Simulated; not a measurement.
# Simulated STM of Pb(111)-(√3×√3)R30°-Cu surface alloy

Aim: Tersoff-Hamann images and vacuum spectra of Pb(111)-(√3×√3)R30°-Cu surface alloy.

Calculated with an electronic-structure code; plane-wave DFT, PBE, built-in PAW, in the first sound run; inputs show where later runs differ.

## Step 1: The structure

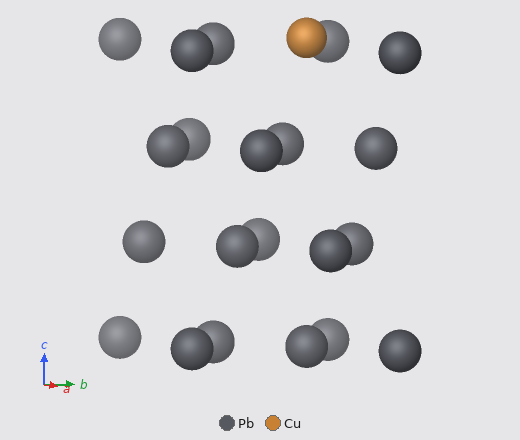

The cell as given, from the side, with the c axis up (lead dark grey, copper orange). Some periodic images of atoms are drawn too.

The cell holds 12 atoms: 11 Pb and 1 Cu. Cell: a = 6.062 Å, b = 6.062 Å, c = 25.874 Å, α = 90.0°, β = 90.0°, γ = 60.0°. Vacuum lies along c.

## Step 2: Relaxation

The structure is relaxed first, because levels and dipoles at a surface follow the positions of the outer atoms.

Input file input.yaml:

```yaml
crystal:
  lattice:
    - [6.0624871134, 0.0, 0.0]
    - [3.0312435567, 5.2502678503, 0.0]
    - [0.0, 0.0, 25.8736514975]
  atoms:
    - { symbol: Pb, position: [0.0, 0.0, 0.3285195366] }
    - { symbol: Pb, position: [0.33333333, 0.33333333, 0.3285195366] }
    - { symbol: Pb, position: [0.66666667, 0.66666667, 0.3285195366] }
    - { symbol: Pb, position: [0.0, 0.66666667, 0.4389749098] }
    - { symbol: Pb, position: [0.33333333, 0.0, 0.4389749098] }
    - { symbol: Pb, position: [0.66666667, 0.33333333, 0.4389749098] }
    - { symbol: Pb, position: [0.0, 0.33333333, 0.549430283] }
    - { symbol: Pb, position: [0.33333333, 0.66666667, 0.549430283] }
    - { symbol: Pb, position: [0.66666667, 0.0, 0.549430283] }
    - { symbol: Pb, position: [0.0, 0.0, 0.6598856562] }
    - { symbol: Pb, position: [0.33333333, 0.33333333, 0.6598856562] }
    - { symbol: Cu, position: [0.66666667, 0.66666667, 0.6714804634] }
kpoints:
  mp_grid: { grid: [5, 5, 1] }
hamiltonian:
  xc: pbe
scf:
  occupations: { method: fermi_dirac, width: 0.1 }
  convergence: { dr2_threshold: 1.0e-08 }
efield:
  axis: 3
  dipole_correction: true
  ramp_position: 0.97
  ramp_width: 0.06
relax:
  f_tol: 0.015
  max_steps: 90
  constraints: [{ sites: [0, 1, 2, 3, 4, 5] }]
output:
  write_potential: true
  write_density: true
  volumetric_format: npy
```

Run with:

```sh
$ dft run input.yaml --threads 8 --pin off --max-ram 12288MiB --backend cpu --events-out ev --progress --plain --runs-dir out
```

Numbers of over 12 decimals in the logs are rounded to 6 here.

What it wrote:

```text
Engine: dft, aarch64-unknown-linux-gnu
Pseudopotentials: kind: paw
Pseudopotential: Pb, paw, valence charge 14, recommended cutoff 420 eV (normal), Pb.paw
Pseudopotential: Cu, paw, valence charge 19, recommended cutoff 420 eV (normal), Cu.paw
Functional definition: PBE
  parameter kappa = 0.804
  parameter beta = 0.066725
  exchange = pbe_x(kappa = kappa, mu = beta*pi^2/3)
  correlation = pbe_c(beta = beta)
Crystal: 12 atoms, lattice volume = 823.550 Å³
Basis set: ecut = 420 eV, 16089 PW (Γ), exchange–correlation on 90×90×360 points (8 copies of the dense FFT grid, shifted against one another)
Bands: 104, of which v1, the nominal top of the filled ones, is band 87 counted from 1 (86 counted from 0)
Symmetry: 6 space group operations
Space group: P31m (ITA 157), of the structure as read, at distance tolerance 9.4e-5 Å
k-points: 5 of 25 (time reversal used)
Non-local potential: Pb, projectors of the file, l = 0: 2, l = 1: 2, l = 2: 2, l = 3: 2
Non-local potential: Cu, projectors of the file, l = 0: 3, l = 1: 2, l = 2: 3, l = 3: 1
PAW form: soft (Blöchl's): semilocal exchange-correlation on the pseudo side does not see the compensation charge
PAW one-centre angular grid: Pb, 590 points (default); XC on 64 Gauss nodes
PAW one-centre angular grid: Cu, 590 points (default); XC on 64 Gauss nodes
Initial density: superposition of atomic densities (neutral atoms: chi_scale 0, normalization atom), corrected by the library's trained network
Initial wavefunctions: pseudopotential atomic-orbital guess
Functional: x = pbe(κ = 0.804, μ = 0.219515), c = pbe(β = 0.066725)
SCF iter   1: F=—  HF=-137593.079161 eV  |F-HF|=—  |Δ(HF+E_count)|=         —  Δρ=1.37e-3  dr2=5.30e-1  ethr=1.77e-3  p=-0.042 e·Å  D=-9.30e-3 V/Å  ΔV_dip=0.24 eV  dr2_dipole=3.08e-1  V_vac-E_F(+/−)=4.01/3.77 eV  ⟨swp⟩=8.2  Hψ=2143  notcnv=0  defer=1
efield: sawtooth ramp at fractional position 0.9700 (set: `efield.ramp_position`, or a place that a band, a saddle search or an elastic batch's reference lends), width 0.0600; the density the first Hamiltonian is built on has a dipole p = -0.042 e·Å; the dipole correction subtracts the counter field D = -9.30e-3 V/Å, which shifts the + side's vacuum level by +0.24 eV against the − side's; the planar-averaged density in the ramp window peaks in size at 2.3e-5 e/Å³
preconditioner: auto → LDOS  [metal: Δε(μ)=0.071 eV  Ē_g=14.902 eV  σ=0.100 eV  W_gap=0.17  n_scr=124 (ndim 8)  ℏωp=16.6 eV  f_vac=0.513  D(μ)=7.18/eV (n_scr^D=28)  β→1.0]
SCF iter   2: F=—  HF=-137593.066962 eV  |F-HF|=—  |Δ(HF+E_count)|=   1.22e-2  Δρ=8.01e-4  dr2=7.58e-3  ethr=3.06e-4  p=-0.065 e·Å  D=-1.42e-2 V/Å  ΔV_dip=0.37 eV  dr2_dipole=6.64e-4  V_vac-E_F(+/−)=4.13/3.76 eV  ⟨swp⟩=2.2  Hψ=655  notcnv=0  defer=5
SCF iter   3: F=—  HF=-137593.067936 eV  |F-HF|=—  |Δ(HF+E_count)|=   9.74e-4  Δρ=1.36e-3  dr2=1.09e-2  ethr=4.38e-6  p=-0.053 e·Å  D=-1.17e-2 V/Å  ΔV_dip=0.30 eV  dr2_dipole=5.74e-4  V_vac-E_F(+/−)=4.10/3.80 eV  ⟨swp⟩=2.6  Hψ=987  notcnv=0  defer=5
SCF iter   4: F=—  HF=-137593.066681 eV  |F-HF|=—  |Δ(HF+E_count)|=   1.26e-3  Δρ=9.21e-4  dr2=4.44e-3  ethr=4.38e-6  p=-0.056 e·Å  D=-1.22e-2 V/Å  ΔV_dip=0.32 eV  dr2_dipole=1.51e-4  V_vac-E_F(+/−)=4.12/3.80 eV  ⟨swp⟩=2.0  Hψ=967  notcnv=0  defer=5
SCF iter   5: F=—  HF=-137593.065932 eV  |F-HF|=—  |Δ(HF+E_count)|=   7.48e-4  Δρ=1.76e-4  dr2=1.91e-4  ethr=2.56e-6  p=-0.055 e·Å  D=-1.22e-2 V/Å  ΔV_dip=0.31 eV  dr2_dipole=4.94e-6  V_vac-E_F(+/−)=4.11/3.80 eV  ⟨swp⟩=2.0  Hψ=1018  notcnv=0  defer=5
SCF iter   6: F=—  HF=-137593.065913 eV  |F-HF|=—  |Δ(HF+E_count)|=   1.92e-5  Δρ=4.52e-5  dr2=1.20e-5  ethr=1.11e-7  p=-0.055 e·Å  D=-1.20e-2 V/Å  ΔV_dip=0.31 eV  dr2_dipole=2.71e-8  V_vac-E_F(+/−)=4.11/3.80 eV  ⟨swp⟩=2.0  Hψ=588  notcnv=0  defer=5
SCF iter   7: F=—  HF=-137593.066009 eV  |F-HF|=—  |Δ(HF+E_count)|=   9.62e-5  Δρ=6.60e-6  dr2=3.11e-7  ethr=6.92e-9  p=-0.055 e·Å  D=-1.20e-2 V/Å  ΔV_dip=0.31 eV  dr2_dipole=1.18e-9  V_vac-E_F(+/−)=4.11/3.80 eV  ⟨swp⟩=2.0  Hψ=947  notcnv=0  defer=5
SCF iter   8: F=—  HF=-137593.066010 eV  |F-HF|=—  |Δ(HF+E_count)|=   1.35e-7  Δρ=1.80e-6  dr2=3.21e-8  ethr=1.80e-10  p=-0.055 e·Å  D=-1.20e-2 V/Å  ΔV_dip=0.31 eV  dr2_dipole=7.96e-9  V_vac-E_F(+/−)=4.11/3.80 eV  ⟨swp⟩=2.0  Hψ=955  notcnv=0  defer=5
SCF iter   9: F=-137593.066010 eV  HF=-137593.066010 eV  |F-HF|=2.56e-9  |Δ(HF+E_count)|=   3.05e-8  Δρ=8.73e-7  dr2=5.55e-9  ethr=5.78e-12  p=-0.055 e·Å  D=-1.20e-2 V/Å  ΔV_dip=0.31 eV  dr2_dipole=2.47e-10  V_vac-E_F(+/−)=4.11/3.80 eV  ⟨swp⟩=9.6  Hψ=3441  notcnv=0
SCF 1 converged in 9 iterations: F = -137593.066010 eV  dr2 = 5.55e-9
  greatest PAW one-centre occupation: 1.000 electrons in one spin orbital (limit 2), on the Cu atom at site 11 (counted from 0), in its partial waves of l = 0
relax step   1: F+E_penalty+E_count = -137593.06600957 eV  Δ(F+E_penalty+E_count) = +0.000e0 eV  max|allowed force component| = 5.946e-1 eV/Å  Δτ_max = 0.0000 Å  (9 SCF iters, accepted)
Initial density: handed on by an earlier stage of this run
Initial wavefunctions: those handed on with the density
iter 1 solved again at ethr=8.08e-5 eV; its pass at ethr=3.10e-3 eV (dr2=1.40e-1 eV) is discarded
SCF iter   1: F=—  HF=-137593.290984 eV  |F-HF|=—  |Δ(HF+E_count)|=         —  Δρ=4.61e-3  dr2=1.38e-1  ethr=8.08e-5  p=-0.055 e·Å  D=-1.20e-2 V/Å  ΔV_dip=0.31 eV  dr2_dipole=1.17e-2  V_vac-E_F(+/−)=4.10/3.79 eV  ⟨swp⟩=1.0  Hψ=2000  notcnv=0  defer=2
efield: sawtooth ramp at fractional position 0.9700 (set: `efield.ramp_position`, or a place that a band, a saddle search or an elastic batch's reference lends), width 0.0600; the density the first Hamiltonian is built on has a dipole p = -0.055 e·Å; the dipole correction subtracts the counter field D = -1.20e-2 V/Å, which shifts the + side's vacuum level by +0.31 eV against the − side's; the planar-averaged density in the ramp window peaks in size at 2.0e-6 e/Å³
preconditioner: auto → LDOS  [metal: Δε(μ)=0.033 eV  Ē_g=14.899 eV  σ=0.100 eV  W_gap=0.08  n_scr=124 (ndim 8)  ℏωp=16.6 eV  f_vac=0.512  D(μ)=7.25/eV (n_scr^D=28)  β→1.0]
SCF iter   2: F=—  HF=-137593.293961 eV  |F-HF|=—  |Δ(HF+E_count)|=   2.98e-3  Δρ=5.24e-3  dr2=1.28e-1  ethr=8.00e-5  p=-0.053 e·Å  D=-1.16e-2 V/Å  ΔV_dip=0.30 eV  dr2_dipole=2.05e-3  V_vac-E_F(+/−)=4.09/3.79 eV  ⟨swp⟩=2.0  Hψ=1027  notcnv=0  defer=2
SCF iter   3: F=—  HF=-137593.269412 eV  |F-HF|=—  |Δ(HF+E_count)|=   2.45e-2  Δρ=7.45e-4  dr2=7.89e-3  ethr=7.40e-5  p=-0.047 e·Å  D=-1.04e-2 V/Å  ΔV_dip=0.27 eV  dr2_dipole=1.16e-3  V_vac-E_F(+/−)=4.06/3.79 eV  ⟨swp⟩=2.0  Hψ=1087  notcnv=0  defer=3
[...]
SCF 3 converged in 9 iterations: F = -137593.429703 eV  dr2 = 8.96e-9
relax step   3: F+E_penalty+E_count = -137593.42970346 eV  Δ(F+E_penalty+E_count) = -1.602e-1 eV  max|allowed force component| = 5.936e-1 eV/Å  Δτ_max = 0.1955 Å  (9 SCF iters, accepted)
[...]
relax step   4: F+E_penalty+E_count = -137593.57424415 eV  Δ(F+E_penalty+E_count) = -1.445e-1 eV  max|allowed force component| = 5.217e-1 eV/Å  Δτ_max = 0.1952 Å  (9 SCF iters, accepted)
[...]
relax step   5: F+E_penalty+E_count = -137593.67048554 eV  Δ(F+E_penalty+E_count) = -9.624e-2 eV  max|allowed force component| = 2.630e-1 eV/Å  Δτ_max = 0.1950 Å  (10 SCF iters, accepted)
[...]
relax step   6: F+E_penalty+E_count = -137593.69739592 eV  Δ(F+E_penalty+E_count) = -2.691e-2 eV  max|allowed force component| = 6.154e-2 eV/Å  Δτ_max = 0.1839 Å  (9 SCF iters, accepted)
[...]
relax step   7: F+E_penalty+E_count = -137593.69818340 eV  Δ(F+E_penalty+E_count) = -7.875e-4 eV  max|allowed force component| = 6.112e-2 eV/Å  Δτ_max = 0.0319 Å  (8 SCF iters, accepted)
SCF iter   1: F=—  HF=-137593.699338 eV  |F-HF|=—  |Δ(HF+E_count)|=         —  Δρ=3.34e-4  dr2=6.93e-4  ethr=1.80e-6  p=-0.012 e·Å  D=-2.61e-3 V/Å  ΔV_dip=0.07 eV  dr2_dipole=3.05e-5  V_vac-E_F(+/−)=3.84/3.77 eV  ⟨swp⟩=3.0  Hψ=1259  notcnv=0  defer=6
efield: sawtooth ramp at fractional position 0.9700 (set: `efield.ramp_position`, or a place that a band, a saddle search or an elastic batch's reference lends), width 0.0600; the density the first Hamiltonian is built on has a dipole p = -0.012 e·Å; the dipole correction subtracts the counter field D = -2.61e-3 V/Å, which shifts the + side's vacuum level by +0.07 eV against the − side's; the planar-averaged density in the ramp window peaks in size at 2.0e-6 e/Å³
preconditioner: auto → LDOS  [metal: Δε(μ)=0.070 eV  Ē_g=14.951 eV  σ=0.100 eV  W_gap=0.17  n_scr=124 (ndim 8)  ℏωp=16.6 eV  f_vac=0.517  D(μ)=7.90/eV (n_scr^D=40)  β→1.0]
SCF iter   2: F=—  HF=-137593.699420 eV  |F-HF|=—  |Δ(HF+E_count)|=   8.21e-5  Δρ=5.08e-4  dr2=1.20e-3  ethr=4.01e-7  p=-0.012 e·Å  D=-2.67e-3 V/Å  ΔV_dip=0.07 eV  dr2_dipole=1.57e-6  V_vac-E_F(+/−)=3.84/3.77 eV  ⟨swp⟩=2.0  Hψ=1040  notcnv=0  defer=6
SCF iter   3: F=—  HF=-137593.699219 eV  |F-HF|=—  |Δ(HF+E_count)|=   2.01e-4  Δρ=3.74e-5  dr2=1.99e-5  ethr=4.01e-7  p=-0.012 e·Å  D=-2.68e-3 V/Å  ΔV_dip=0.07 eV  dr2_dipole=6.52e-6  V_vac-E_F(+/−)=3.84/3.77 eV  ⟨swp⟩=2.0  Hψ=945  notcnv=0  defer=6
SCF iter   4: F=—  HF=-137593.699213 eV  |F-HF|=—  |Δ(HF+E_count)|=   5.38e-6  Δρ=9.45e-6  dr2=2.77e-6  ethr=1.15e-8  p=-0.012 e·Å  D=-2.71e-3 V/Å  ΔV_dip=0.07 eV  dr2_dipole=8.57e-7  V_vac-E_F(+/−)=3.84/3.77 eV  ⟨swp⟩=2.0  Hψ=961  notcnv=0  defer=6
SCF iter   5: F=—  HF=-137593.699313 eV  |F-HF|=—  |Δ(HF+E_count)|=   9.99e-5  Δρ=3.49e-6  dr2=2.24e-7  ethr=1.60e-9  p=-0.012 e·Å  D=-2.71e-3 V/Å  ΔV_dip=0.07 eV  dr2_dipole=3.39e-8  V_vac-E_F(+/−)=3.84/3.77 eV  ⟨swp⟩=2.0  Hψ=609  notcnv=0  defer=6
SCF iter   6: F=—  HF=-137593.699313 eV  |F-HF|=—  |Δ(HF+E_count)|=   1.29e-7  Δρ=1.58e-6  dr2=2.56e-8  ethr=1.30e-10  p=-0.012 e·Å  D=-2.71e-3 V/Å  ΔV_dip=0.07 eV  dr2_dipole=2.39e-9  V_vac-E_F(+/−)=3.84/3.77 eV  ⟨swp⟩=2.0  Hψ=823  notcnv=0  defer=6
SCF iter   7: F=-137593.699313 eV  HF=-137593.699313 eV  |F-HF|=1.71e-8  |Δ(HF+E_count)|=   9.95e-9  Δρ=4.11e-7  dr2=2.28e-9  ethr=5.78e-12  p=-0.012 e·Å  D=-2.71e-3 V/Å  ΔV_dip=0.07 eV  dr2_dipole=1.15e-11  V_vac-E_F(+/−)=3.84/3.77 eV  ⟨swp⟩=9.0  Hψ=3414  notcnv=0
SCF 8 converged in 7 iterations: F = -137593.699313 eV  dr2 = 2.28e-9
relax step   8: F+E_penalty+E_count = -137593.69931347 eV  Δ(F+E_penalty+E_count) = -1.130e-3 eV  max|allowed force component| = 2.690e-3 eV/Å  Δτ_max = 0.0116 Å  (7 SCF iters, accepted)
NSCF: frozen V_eff on 5 k-points
the band table was solved once a step of the walk had ended and its energy, with any forces and stress, was formed, with the checks that follow a solve (2484 applications of the Hamiltonian). They found nothing against the state; the energy, forces and stress were not computed again (output.eigenvalues in the input reference)
SCF converged after 7 iterations
Free energy (F): -137593.699313 eV
Harris-Foulkes:  -137593.699313 eV  (|F-HF|=1.71e-8)
Internal energy: -137593.453648 eV  (E = F + TS)
E sigma→0 (E₀):  -137593.576481 eV
Entropy (-TS):   -0.245665 eV (-20.472 meV/atom)
Fermi energy:    2.463846 eV
Dipole field:    D = -0.002710 V/Å  (p = -0.012336 e·Å, saw-weighted, corrected)
Work function:   Φ+ = 3.8421 eV   Φ− = 3.7720 eV
Levels:          The Fermi level and band energies are counted from a zero that moves with the ramp; work functions are not
--- Per-component energies (eV) ---
  E_band       = -2319.329522
  E_kinetic    = 3470.637263
  E_local      = -135745.944452  (includes V_loc(G=0)·N_el)
  E_nonlocal   = 4243.626547
  E_hartree    = 65712.680695
  E_xc         = -2510.706131
  E_vxc        = -1562.796199  (∫ρ·V_xc dr)
  E_paw        = -116132.750367  (= ΣΔE_a)
  E_vpaw       = -4150.215563  (= ΣTr[D̂ρ^β])
  E_aug_tail   = 0.000787  (compensation charges beyond the density's cutoff)
  E_efield     = 0.000017  (sawtooth field / dipole correction)
  E_vefield    = -0.004573  (∫n·V_field dr)
  E_ewald      = 43369.001993
  E_smearing   = -0.245665  (= −TS)
  E_closure    = -0.000000  (closes the sum)
  Σ components = -137593.699313   (vs F -137593.699313, Δ=0.00e0)
--- Forces (eV/Å), atoms counted from 1 ---
  atom   1  Pb     0.00000000    -0.00000000     0.17647466
  atom   2  Pb     0.00000000     0.00000000     0.17647466
  atom   3  Pb     0.00000000     0.00000000     0.14494395
  atom   4  Pb    -0.03814358     0.00000000    -0.16739903
  atom   5  Pb     0.01907179    -0.03303331    -0.16739903
  atom   6  Pb     0.01907179     0.03303331    -0.16739903
  atom   7  Pb     0.00034017    -0.00058920    -0.00108100
  atom   8  Pb    -0.00068035     0.00000000    -0.00108100
  atom   9  Pb     0.00034017     0.00058920    -0.00108100
  atom  10  Pb    -0.00000000     0.00000000     0.00269026
  atom  11  Pb    -0.00000000    -0.00000000     0.00269026
  atom  12  Cu     0.00000000     0.00000000     0.00216144
  max |Σ_I F_I| component: 4.88e-6 eV/Å
--- Band table (eV; the first three rows and the last of 5) ---
  k-point 0: bands = [... 83 lower, 1.2607, 1.2806, 1.2806, 1.4340, 1.6522, 1.6522, 2.3194, 2.3194, ... 13 higher]
  k-point 1: bands = [... 83 lower, 1.3071, 1.4512, 1.6856, 2.3299, 2.4262, 2.5949, 2.9777, 3.2309, ... 13 higher]
  k-point 2: bands = [... 83 lower, 1.7101, 2.0381, 2.3547, 3.2061, 3.2882, 3.5236, 3.6914, 3.9567, ... 13 higher]
  k-point 4: bands = [... 83 lower, 1.9029, 1.9441, 2.1941, 2.4955, 2.5882, 2.9987, 3.3611, 3.5765, ... 13 higher]
--- Relaxed structure (8 steps of the walk, 8 accepted, 0 SCFs on fresh bases) ---
  F+E_penalty+E_count = -137593.69931347 eV   max|allowed force component| = 2.690e-3 eV/Å
  atoms:
    - { symbol: Pb, position: [0.0, 0.0, 0.3285195366] }
    - { symbol: Pb, position: [0.333333, 0.333333, 0.3285195366] }
    - { symbol: Pb, position: [0.666667, 0.666667, 0.3285195366] }
    - { symbol: Pb, position: [1.6666666380338313e-9, 0.666667, 0.4389749098] }
    - { symbol: Pb, position: [0.333333, 1.6666666750412651e-9, 0.4389749098] }
    - { symbol: Pb, position: [0.666667, 0.333333, 0.4389749098] }
    - { symbol: Pb, position: [0.00528657, 0.328047, 0.559698] }
    - { symbol: Pb, position: [0.328047, 0.666667, 0.559698] }
    - { symbol: Pb, position: [0.666667, 0.00528657, 0.559698] }
    - { symbol: Pb, position: [9.089517149543838e-19, 0, 0.665641] }
    - { symbol: Pb, position: [0.333333, 0.333333, 0.665641] }
    - { symbol: Cu, position: [0.666667, 0.666667, 0.634437] }
```

Elapsed: 83 s, on 8 threads of Arm Neoverse N1, shared host; peak memory 2.3 GiB.

Relaxation path:

```tsv
step	energy less that of the first step (eV)	largest force component (eV/Å)
1	0.0000	0.5946
2	-0.2035	0.5820
3	-0.3637	0.5936
4	-0.5082	0.5217
5	-0.6045	0.2630
6	-0.6314	0.0615
7	-0.6322	0.0611
8	-0.6333	0.0027
```

Forces are held to the 6 operations that the run works with; a distortion that breaks them can't arise in this run.

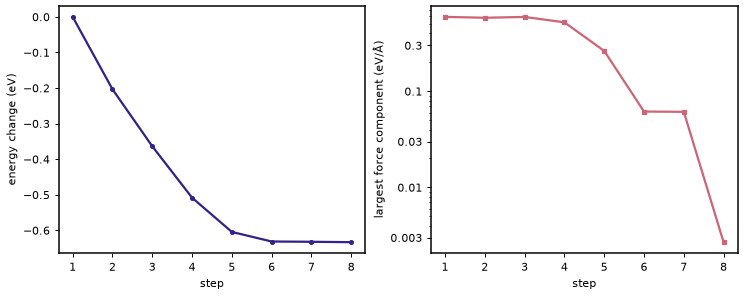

Energy and largest force along the relaxation.

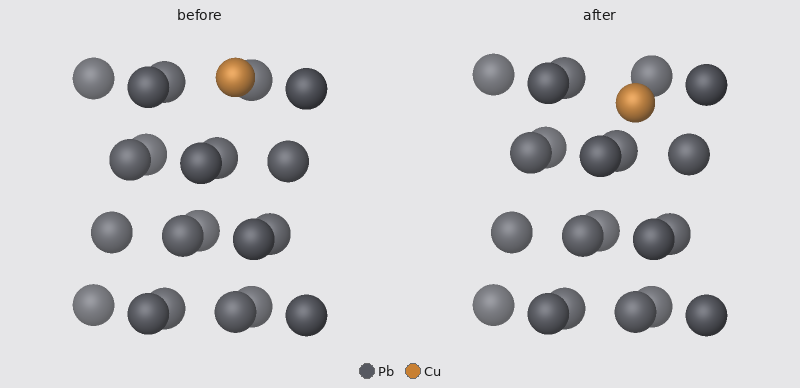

The structure before and after the relaxation, drawn at the same scale.

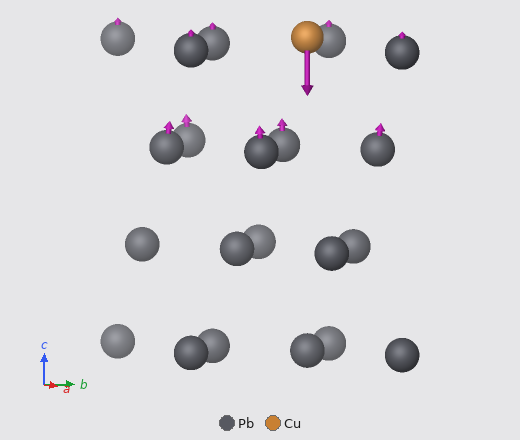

Displacements in the relaxation, exaggerated; the longest in the cell stands for 0.96 Å. Some periodic images of atoms are drawn too.

The atoms that moved most (Å):

```tsv
atom	dx	dy	dz	length
Cu12	0.000	0.000	-0.958	0.958
Pb7	0.016	-0.028	0.266	0.268
Pb8	-0.032	0.000	0.266	0.268
Pb9	0.016	0.028	0.266	0.268
Pb11	0.000	0.000	0.149	0.149
Pb10	0.000	0.000	0.149	0.149
```

This step gave:

```
energy at zero smearing        : -137593.5765 eV
work function, upper face      : 3.842 eV
work function, lower face      : 3.772 eV
dipole along the normal        : -0.01234 e·Å
step between the vacuum levels : 0.07014 eV
```

The relaxation took 8 steps and lowered the energy by 0.63 eV; the largest force on the free atoms ends at 0.0027 eV/Å.

The work function of the upper face is 3.84 eV.

[end of part 1 of 3]

[Logs are printed without paths, hosts, clocks, repeated set-up lines and the standing remarks that a program may print on its own settings, such as how far it seeks lower states.]

[Hosts, paths, dates, database ids (printed as entryN), source tags and the programs' standing remarks are cut or masked in the printed files.]
